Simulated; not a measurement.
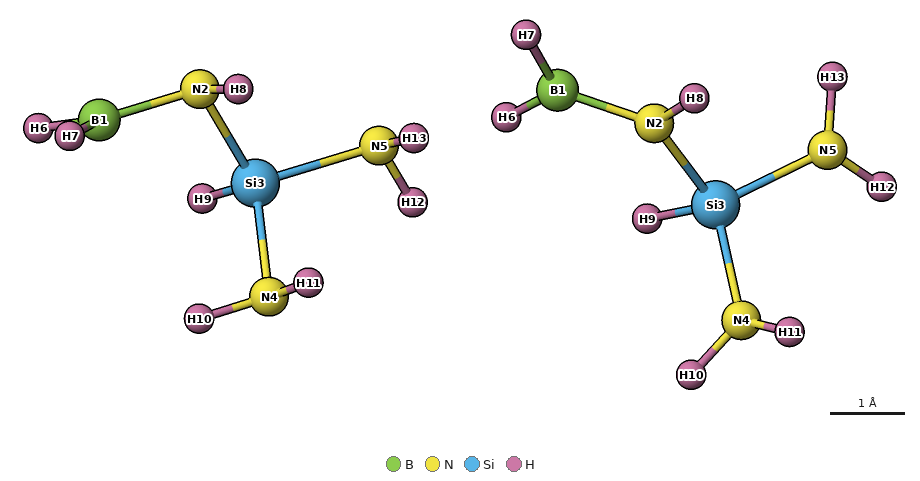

Two geometries of BSiN$_{3}$H$_{8}$, drawn at one scale. One is the start of a relaxation, the other its converged end. Style: ball-and-stick. Shown at a tilt.

Theory: RKS CAM-B3LYP-D4/def2-SVP. Set-up: no spin polarisation; force threshold 0.015 eV/Å; at most 40 steps.

Q: Which of the two is the end point?

A: The right one is the relaxed one. The run was meant to prepare an end point of a later path (torsion) calculation, from a guessed geometry; whether the relaxed structure still is that end point isn't judged here. The energy falls by 32.9 kcal/mol in 18 accepted moves (20 points after the start). Largest force component: 2.6 eV/Å at the start, 0.013 eV/Å at the end. The line search rejected the trial steps at points 12, 14 of the run, counted from 0. The forces were under the threshold at step 15 (counted from 0), but the run went on from there. The atom that moves furthest after the best rigid fit is H7 (1.41 Å). By element the largest moves are H 1.41 Å, N 0.56 Å, B 0.41 Å, Si 0.35 Å. Among the contacts that change: Si3–N4 1.816 → 1.716 Å, B1–N2 1.466 → 1.397 Å, B1–H6 1.257 → 1.209 Å, N5–H12 1.059 → 1.014 Å. Bond angles that change, for instance: B1–N2–Si3 107.4° → 128.0°, Si3–N4–H10 105.2° → 120.9°, Si3–N5–H13 105.5° → 120.7°. Cost: 45 s on 2 threads of AMD EPYC 9R14 (Zen 4), on a shared host, peak memory 0.34 GiB.
